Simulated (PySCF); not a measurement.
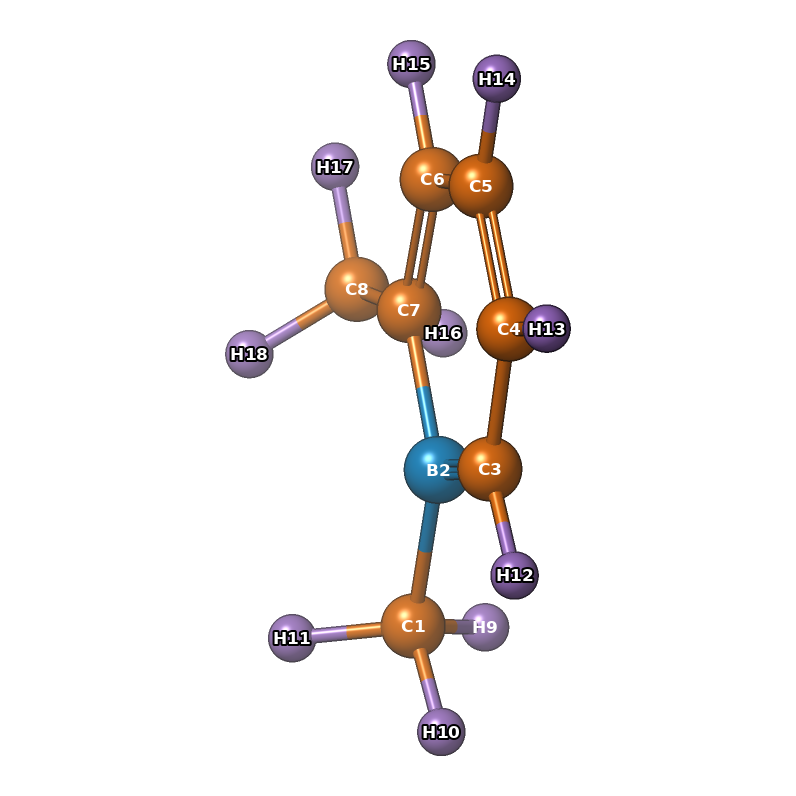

C8 lies behind C7. The molecule seen a little off the C7–C8 bond, C7 in front. Distant atoms are faded towards the background colour. Charge −1, singlet. Computed geometry: PBE0-D3(BJ)/def2-SVP optimisation. No frequency run is at hand to confirm it as a minimum.

> What is the torsion angle C6–C7–C8–H16? The sign is positive where the front bond must turn clockwise to cover the back bond.

117°, anticlinal.

Run time: the PBE0-D3(BJ)/def2-SVP geometry optimisation behind this (18 atoms in its input) took 80 s on one thread (processor not recorded).
